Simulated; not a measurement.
# TiO2 monolayer (1T): a soft mode frozen in, part 2 of 2

Which phase does TiO2 monolayer (1T) fall into along its unstable mode, and how much energy does it gain?

DFT PBE, scalar-relativistic, plane waves, PAW.

So far, highest frequency on the path or at a solved wavevector (cm⁻¹): step 2 (phonons on a q mesh) 684. Also lowest frequency on the path (cm⁻¹): step 2 -131.

## (6) Relaxing from the distorted cell

Starting from the lowest point found, all atoms and the cell are let go, so that strain and other modes of the same symmetry can join in.

input.yaml reads:

```yaml
crystal:
  lattice:
    - [4.4841288939, 2.588913024, 0.0]
    - [0.0, 5.1778260479, 0.0]
    - [0.0, 0.0, 28.308]
  atoms:
    - { symbol: Ti, position: [4.19e-07, 0.999999581, 0.3454853752] }
    - { symbol: Ti, position: [0.3333333333, 0.3333333333, 0.3532569326] }
    - { symbol: Ti, position: [0.6666662477, 0.6666670856, 0.3610284998] }
    - { symbol: O, position: [-0.0018813095, 0.3370958617, 0.3873407302] }
    - { symbol: O, position: [0.3370958617, 0.6647854278, 0.3873407128] }
    - { symbol: O, position: [0.6647851748, 0.998118847, 0.3873407215] }
    - { symbol: O, position: [0.329570805, 1.0018811047, 0.3191733468] }
    - { symbol: O, position: [0.6685479055, 0.329570805, 0.3191733295] }
    - { symbol: O, position: [1.001881153, 0.6685481585, 0.3191733381] }
  periodic: [true, true, false]
kpoints:
  mp_grid: { grid: [6, 6, 1] }
hamiltonian:
  xc: pbe
scf:
  occupations: { method: fixed }
output:
  forces: true
  stress: true
  eigenvalues: true
  write_density: true
  write_potential: true
  elf: true
  volumetric_format: npy
relax:
  adjacent_minimum: "off"
  f_tol: 0.002
  max_steps: 120
  cell: { stress_2d_tol: 0.005 }
```

Run with:

```bash
> dft run input.yaml --threads 8 --pin off --max-ram 14336MiB --backend cpu --events-out ev --progress --plain --runs-dir out
```

Numbers of over 12 decimals in the logs are rounded to 6 here.

Output:

```text
[...]
Crystal: 9 atoms, lattice volume = 657.256 Å³
Basis set: ecut = 420 eV, 12833 PW (Γ), exchange–correlation on 72×72×384 points (8 copies of the dense FFT grid, shifted against one another)
Bands: 45, of which v1, the nominal top of the filled ones, is band 36 counted from 1 (35 counted from 0)
Symmetry: 6 space group operations
[...]
k-points: 8 of 36
[...]
SCF iter   1: F=—  HF=-10915.001869 eV  |F-HF|=—  |Δ(HF+E_count)|=         —  Δρ=2.30e-3  dr2=2.10e-2  ethr=1.77e-3  ⟨swp⟩=6.9  Hψ=1882  notcnv=0  defer=46
[...]
SCF iter   8: F=-10915.002896 eV  HF=-10915.002896 eV  |F-HF|=1.89e-8  |Δ(HF+E_count)|=   3.55e-7  Δρ=3.34e-6  dr2=4.77e-8  ethr=1.39e-10  ⟨swp⟩=28.8  Hψ=4375  notcnv=0
SCF 1 converged in 8 iterations: F = -10915.002896 eV  dr2 = 4.77e-8
[...]
relax step   1: F+E_penalty+E_count = -10915.00289614 eV  Δ(F+E_penalty+E_count) = +0.000e0 eV  max|allowed force component| = 2.959e-1 eV/Å  Δτ_max = 0.0000 Å  P = +1.012 N/m  Ω = 657.256 Å³  fix = [c, alpha, beta]  reactions: c +0.000 N/m  (8 SCF iters, dr2 threshold 1.00e-7 eV, accepted)
Crystal: 9 atoms, lattice volume = 657.320 Å³
Basis set: ecut = 420 eV, 12845 PW (Γ), exchange–correlation on 72×72×384 points (8 copies of the dense FFT grid, shifted against one another)
[...]
iter 1 solved again at ethr=1.76e-5 eV; its pass at ethr=3.10e-3 eV (dr2=1.27e-2 eV) is discarded
[...]
SCF iter   7: F=-10915.019011 eV  HF=-10915.019011 eV  |F-HF|=1.01e-7  |Δ(HF+E_count)|=   4.74e-7  Δρ=3.97e-6  dr2=6.48e-8  ethr=1.25e-9  ⟨swp⟩=26.0  Hψ=4585  notcnv=0
SCF 2 converged in 7 iterations: F = -10915.019011 eV  dr2 = 6.48e-8
relax step   2: F+E_penalty+E_count = -10915.01901109 eV  Δ(F+E_penalty+E_count) = -1.611e-2 eV  max|allowed force component| = 1.223e-1 eV/Å  Δτ_max = 0.0131 Å  P = +0.410 N/m  Ω = 657.320 Å³  energy of the carried Pulay correction = -4.320e-5 eV  fix = [c, alpha, beta]  reactions: c +0.000 N/m  (7 SCF iters, dr2 threshold 9.00e-7 eV, accepted)
Crystal: 9 atoms, lattice volume = 658.491 Å³
Basis set: ecut = 420 eV, 12869 PW (Γ), exchange–correlation on 72×72×384 points (8 copies of the dense FFT grid, shifted against one another)
[...]
SCF iter   6: F=-10915.021345 eV  HF=-10915.021344 eV  |F-HF|=3.26e-7  |Δ(HF+E_count)|=   2.10e-7  Δρ=1.26e-5  dr2=6.97e-7  ethr=1.25e-9  ⟨swp⟩=24.5  Hψ=5071  notcnv=0
SCF 3 converged in 6 iterations: F = -10915.021345 eV  dr2 = 6.97e-7
relax step   3: F+E_penalty+E_count = -10915.02134457 eV  Δ(F+E_penalty+E_count) = -2.333e-3 eV  max|allowed force component| = 4.783e-2 eV/Å  Δτ_max = 0.0092 Å  P = -0.054 N/m  Ω = 658.491 Å³  energy of the carried Pulay correction = -8.312e-4 eV  fix = [c, alpha, beta]  reactions: c -0.000 N/m  (6 SCF iters, dr2 threshold 9.00e-7 eV, accepted)
[...]
relax step   4: F+E_penalty+E_count = -10915.02127702 eV  Δ(F+E_penalty+E_count) = +6.755e-5 eV  max|allowed force component| = 3.984e-2 eV/Å  Δτ_max = 0.0194 Å  P = -0.144 N/m  Ω = 658.713 Å³  energy of the carried Pulay correction = -9.806e-4 eV  fix = [c, alpha, beta]  reactions: c -0.000 N/m  (7 SCF iters, dr2 threshold 1.43e-7 eV, accepted)
[...]
relax step   5: F+E_penalty+E_count = -10915.02262144 eV  Δ(F+E_penalty+E_count) = -1.344e-3 eV  max|allowed force component| = 8.539e-3 eV/Å  Δτ_max = 0.0096 Å  P = +0.030 N/m  Ω = 657.392 Å³  energy of the carried Pulay correction = -9.140e-5 eV  fix = [c, alpha, beta]  reactions: c +0.000 N/m  (7 SCF iters, dr2 threshold 9.92e-8 eV, accepted)
[...]
relax step   6: F+E_penalty+E_count = -10915.02239603 eV  Δ(F+E_penalty+E_count) = +2.254e-4 eV  max|allowed force component| = 1.259e-4 eV/Å  Δτ_max = 0.0011 Å  P = +0.002 N/m  Ω = 657.791 Å³  energy of the carried Pulay correction = -3.601e-4 eV  fix = [c, alpha, beta]  reactions: c +0.000 N/m  (7 SCF iters, dr2 threshold 4.56e-9 eV, accepted)
[...]
relax step   7: F+E_penalty+E_count = -10915.02270818 eV  Δ(F+E_penalty+E_count) = -3.121e-4 eV  max|allowed force component| = 1.317e-4 eV/Å  Δτ_max = 0.0000 Å  P = +0.006 N/m  Ω = 657.791 Å³  fix = [c, alpha, beta]  reactions: c +0.000 N/m  stress off target by 5.60e-3 N/m on what of the cell is left free  SCF on the basis re-selected at this cell (its energy is not comparable with the rows above)  (9 SCF iters)
[...]
relax step   8: F+E_penalty+E_count = -10915.02268429 eV  Δ(F+E_penalty+E_count) = +2.389e-5 eV  max|allowed force component| = 1.488e-5 eV/Å  Δτ_max = 0.0000 Å  P = +0.000 N/m  Ω = 657.826 Å³  energy of the carried Pulay correction = -2.411e-5 eV  fix = [c, alpha, beta]  reactions: c +0.000 N/m  (7 SCF iters, dr2 threshold 5.52e-11 eV, accepted)
[...]
SCF iter   1: F=—  HF=-10915.022556 eV  |F-HF|=—  |Δ(HF+E_count)|=         —  Δρ=5.50e-7  dr2=1.76e-9  ethr=8.83e-8  ⟨swp⟩=6.6  Hψ=3447  notcnv=0  defer=56
eigensolver tolerance schedule: the retry pair's looser diagonalisation over-reported the residual by 36126.26 of it (diagonalisation noise at an unbounded share of the residual, at the tolerance the schedule requests for it); recorded, not acted on — ethr = c·dr2/N_el stays at c = 1.0e-1
SCF iter   2: F=—  HF=-10915.022693 eV  |F-HF|=—  |Δ(HF+E_count)|=   1.37e-4  Δρ=5.47e-7  dr2=2.21e-9  ethr=2.45e-12  ⟨swp⟩=6.8  Hψ=1520  notcnv=0  defer=56
[...]
SCF iter   8: F=-10915.022693 eV  HF=-10915.022693 eV  |F-HF|=1.46e-11  |Δ(HF+E_count)|=  2.00e-11  Δρ=6.12e-9  dr2=2.42e-13  ethr=1.00e-12  ⟨swp⟩=18.9  Hψ=2727  notcnv=0
SCF 9 converged in 8 iterations: F = -10915.022693 eV  dr2 = 2.42e-13
relax step   9: F+E_penalty+E_count = -10915.02269314 eV  Δ(F+E_penalty+E_count) = -8.849e-6 eV  max|allowed force component| = 1.728e-5 eV/Å  Δτ_max = 0.0000 Å  P = +0.000 N/m  Ω = 657.826 Å³  fix = [c, alpha, beta]  reactions: c +0.000 N/m  stress off target by 3.49e-4 N/m on what of the cell is left free  SCF on the basis re-selected at this cell (its energy is not comparable with the rows above)  (8 SCF iters)
[...]
WARN: The output density's exchange-correlation potential varies sharply where the density is thin. Do not read a vacuum level from v_tot or v_xc, or from such a field of the output density. On a cell that repeats whose density bears no net charge and no dipole along the vacuum's axis use v_es (v_loc + v_h of the components); under efield.dipole_correction with no amplitude use v_es + v_field, which holds any externa [...]
SCF converged after 8 iterations
Free energy (F): -10915.022693 eV
[...]
Internal energy: -10915.022693 eV  (E = F + TS)
E sigma→0 (E₀):  -10915.022693 eV
Fermi energy:    -8.280362 eV
[...]
--- Forces (eV/Å), atoms counted from 1 ---
  atom   1  Ti    -0.00000000    -0.00000000     0.00000933
  atom   2  Ti     0.00000000     0.00000000     0.00000000
  atom   3  Ti     0.00000000     0.00000000    -0.00000933
  atom   4  O      0.00001322     0.00001165    -0.00001214
  atom   5  O      0.00000348    -0.00001728    -0.00001214
  atom   6  O     -0.00001670     0.00000563    -0.00001214
  atom   7  O     -0.00000348     0.00001728     0.00001214
  atom   8  O     -0.00001322    -0.00001165     0.00001214
  atom   9  O      0.00001670    -0.00000563     0.00001214
  max |Σ_I F_I| component: 1.04e-17 eV/Å
--- 2D stress c σ (N/m, compression-positive) ---
        0.000349       0.000000       0.000000
       -0.000000       0.000349       0.000000
        0.000000       0.000000       0.000000
  P = ½ c Tr σ = 0.0003 N/m
--- Band table (eV; the first three rows and the last of 8) ---
  k-point 0: bands = [... 32 lower, -9.3590, -8.9562, -8.4716, -8.4716, -5.3355, -5.3355, -5.1840, -4.9458, ... 5 higher]
  k-point 1: bands = [... 32 lower, -9.0682, -8.8473, -8.7778, -8.5960, -5.2303, -5.1480, -5.0896, -4.8670, ... 5 higher]
  k-point 2: bands = [... 32 lower, -9.1211, -8.9651, -8.5843, -8.3978, -5.0967, -4.8836, -4.8501, -4.7079, ... 5 higher]
  k-point 7: bands = [... 32 lower, -9.3414, -8.5171, -8.5171, -8.4099, -4.9422, -4.9422, -4.9340, -4.5492, ... 5 higher]
--- Relaxed structure (7 steps of the walk, 7 accepted, 2 SCFs on fresh bases) ---
  F+E_penalty+E_count = -10915.02269314 eV   max|allowed force component| = 1.728e-5 eV/Å   (the final SCF, on the basis selected at the relaxed cell)
  cell:  # Å, volume = 657.8264 Å³
    - [4.486073, 2.590036, 0]
    - [-2.8880061157216133e-11, 5.180071, 0]
    - [0, 0, 28.308]
  atoms:
    - { symbol: Ti, position: [3.807227713323434e-18, 1.0, 0.345140] }
    - { symbol: Ti, position: [0.333333, 0.333333, 0.353257] }
    - { symbol: Ti, position: [0.666667, 0.666667, 0.361374] }
    - { symbol: O, position: [0.00140768, 0.332446, 0.387558] }
    - { symbol: O, position: [0.332446, 0.666146, 0.387558] }
    - { symbol: O, position: [0.666146, 1.001408, 0.387558] }
    - { symbol: O, position: [0.334221, 1.000520, 0.318956] }
    - { symbol: O, position: [0.665259, 0.334221, 0.318956] }
    - { symbol: O, position: [1.000520, 0.665259, 0.318956] }
```

Run time: 23 s. Hardware: 8 threads of Arm Neoverse V2, shared host; peak memory 1.6 GiB; 2.7 min of CPU time.

The steps of the relaxation:

```tsv
step	energy less that of the first step (eV)	largest force component (eV/Å)	volume (Å³)
1	0.0000	0.2959	657.26
2	-0.0161	0.1223	657.32
3	-0.0184	0.0478	658.49
4	-0.0184	0.0398	658.71
5	-0.0197	0.0085	657.39
6	-0.0195	0.0001	657.79
7*	-0.0198	0.0001	657.79
8	-0.0198	0.0000	657.83
9*	-0.0198	0.0000	657.83
```

Relaxation steps marked * repeat the geometry before them on a plane-wave basis chosen anew for their cell, so energy and pressure can jump there.

Forces are held to the 6 operations that the run works with; a distortion that breaks them can't arise in this run.

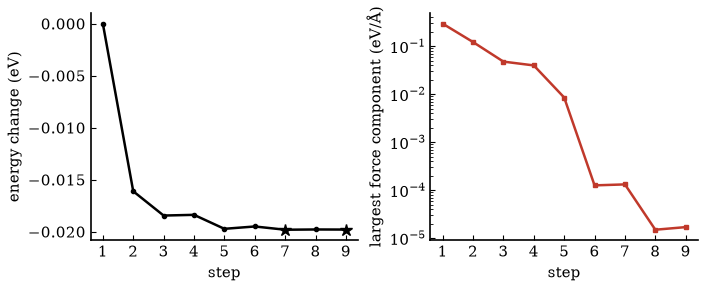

Energy and largest force along the relaxation. Stars mark steps on a basis chosen anew.

```tsv
cell as run	before	after	change
a (Å)	5.178	5.180	+0.0 %
b (Å)	5.178	5.180	+0.0 %
```

The atoms that moved most (Å, along periodic axes as changes of fractional coordinates times the final cell, across vacuum about the mean position):

```tsv
atom	dx	dy	dz	length
O9	-0.006	-0.021	-0.006	0.022
O7	0.021	0.005	-0.006	0.022
O8	-0.015	0.016	-0.006	0.022
O6	0.006	0.021	0.006	0.022
O5	-0.021	-0.005	0.006	0.022
O4	0.015	-0.016	0.006	0.022
Ti3	0.000	0.000	0.010	0.010
Ti1	0.000	0.000	-0.010	0.010
```

Numbers from this step:

| Quantity | Value |
| --- | --- |
| gap on the k-mesh | 2.945 eV |
| area per atom | 2.582 Å² |

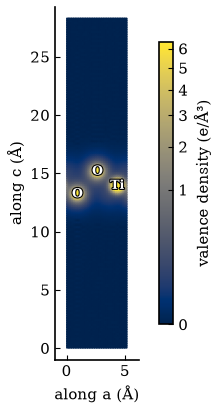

Valence density in the ac plane at fractional y = 0.000, with atoms of Ti and O within 0.2 Å of it. It is the smooth field of the valence electrons, not physical close to the nuclei. The map starts off the cell's origin, so that atoms lie inside it. The colour scale is stretched toward low values.

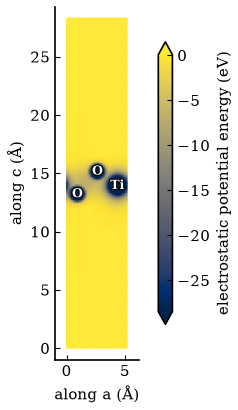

Electrostatic potential energy in the ac plane at fractional y = 0.000, with atoms of Ti and O within 0.2 Å of it. With pseudopotentials it is smooth inside the atoms' cores, unlike the true potential. The map starts off the cell's origin, so that atoms lie inside it.

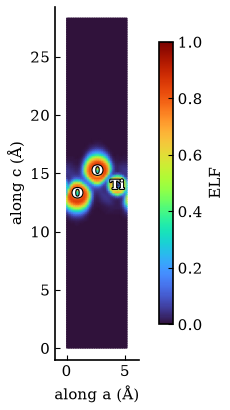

ELF in the ac plane at fractional y = 0.000, with atoms of Ti and O within 0.2 Å of it. It is the smooth field of the valence electrons, not physical close to the nuclei. The map starts off the cell's origin, so that atoms lie inside it.

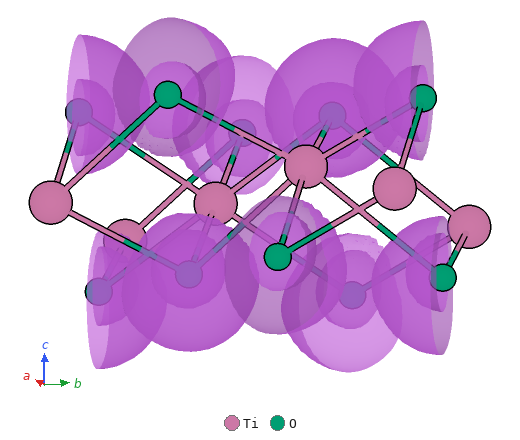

Surface of ELF = 0.77.

The distorted start has space group P-3; the relaxation ends in P-3.

## (7) The new phase in its own primitive cell

The relaxed structure is symmetrised, reduced to its primitive cell and relaxed tightly, as its phonons need.

input.yaml reads:

```yaml
crystal:
  lattice:
    - [4.4860733205, 2.5900356392, 0.0]
    - [0.0, 5.1800712784, 0.0]
    - [0.0, 0.0, 28.308]
  atoms:
    - { symbol: Ti, position: [0.0, 1.0, 0.3451401345] }
    - { symbol: Ti, position: [0.3333333333, 0.3333333333, 0.3532569985] }
    - { symbol: Ti, position: [0.6666666667, 0.6666666667, 0.3613738625] }
    - { symbol: O, position: [0.0014076847, 0.332445862, 0.3875578852] }
    - { symbol: O, position: [0.332445862, 0.6661464533, 0.3875578852] }
    - { symbol: O, position: [0.6661464533, 1.0014076847, 0.3875578852] }
    - { symbol: O, position: [0.3342208046, 1.0005202134, 0.3189561118] }
    - { symbol: O, position: [0.665258982, 0.3342208046, 0.3189561118] }
    - { symbol: O, position: [1.0005202134, 0.665258982, 0.3189561118] }
  periodic: [true, true, false]
kpoints:
  mp_grid: { grid: [6, 6, 1] }
hamiltonian:
  xc: pbe
scf:
  occupations: { method: fixed }
output:
  forces: true
  stress: true
  eigenvalues: true
relax:
  adjacent_minimum: "off"
  f_tol: 0.001
  max_steps: 60
  cell: { stress_2d_tol: 0.002 }
```

Output:

```text
[...]
Crystal: 9 atoms, lattice volume = 657.826 Å³
Basis set: ecut = 420 eV, 12845 PW (Γ), exchange–correlation on 72×72×384 points (8 copies of the dense FFT grid, shifted against one another)
Bands: 45, of which v1, the nominal top of the filled ones, is band 36 counted from 1 (35 counted from 0)
Symmetry: 6 space group operations
[...]
k-points: 8 of 36
[...]
- { symbol: Ti, position: [0.333333, 0.333333, 0.353257] }
    - { symbol: Ti, position: [0.666667, 0.666667, 0.3613738625] }
    - { symbol: O, position: [0.00140768, 0.332446, 0.3875578852] }
    - { symbol: O, position: [0.332446, 0.666146, 0.3875578852] }
    - { symbol: O, position: [0.666146, 1.001408, 0.3875578852] }
    - { symbol: O, position: [0.334221, 1.000520, 0.318956] }
    - { symbol: O, position: [0.665259, 0.334221, 0.318956] }
    - { symbol: O, position: [1.000520, 0.665259, 0.318956] }
[key lines of the parts left out:]
SCF converged after 8 iterations
Free energy (F): -10915.022693 eV
Fermi energy:    -8.280361 eV
P = ½ c Tr σ = 0.0003 N/m
```

The job ended after 5.3 s (8 threads; peak memory 1.6 GiB; 37 s of CPU time).

Little changed from the start: no atom moved by 0.005 Å and no cell edge by 0.1 %.

This step gave:

```
direct gap on mesh : 3.136 eV
```

The largest force component left is 0.017 meV/Å, within the tolerances set.

## (8) Outcome

```
unstable mode of the parent                                                      : q = (0.333, 0.333, 0), 131i cm⁻¹
depth at the lowest point sampled                                                : 5.30 meV/atom
largest atomic shift at that point                                               : 0.22 Å
space group reached (within 0.01 Å)                                              : P-3
energy gained over the parent (first relaxation, on the mesh of the frozen mode) : 7.50 meV/atom
area per atom, phase reached                                                     : 2.58 Å²
gap on the k-mesh, phase reached                                                 : 2.94 eV
```

In words: Along this mode the structure falls into P-3, 7.50 meV/atom below the parent. At the parent's cell the well is 5.296 meV/atom deep on the steps tried, with its lowest point at a shift of 0.22 Å. Relaxing atoms and cell changes the gain by +2.20 meV/atom against the lowest step (energies at zero smearing). The modes of the phase reached were not computed on this path. Of the 2 patterns followed to their end from this parent, this one reaches the lowest energy. Each path keeps the symmetry of its pattern, so a lower phase may lie along a pattern not tried. In a sheet or slab the interpolated bending branch near Γ is rough, since the rotational sum rule isn't imposed. The starting cell was built on a prototype and not taken from a measurement.

[Logs are printed without paths, hosts, clocks, repeated set-up lines and the standing remarks that a program may print on its own settings, such as how far it seeks lower states.]

[Hosts, paths, dates, database ids (printed as entryN), source tags and the programs' standing remarks are cut or masked in the printed files.]
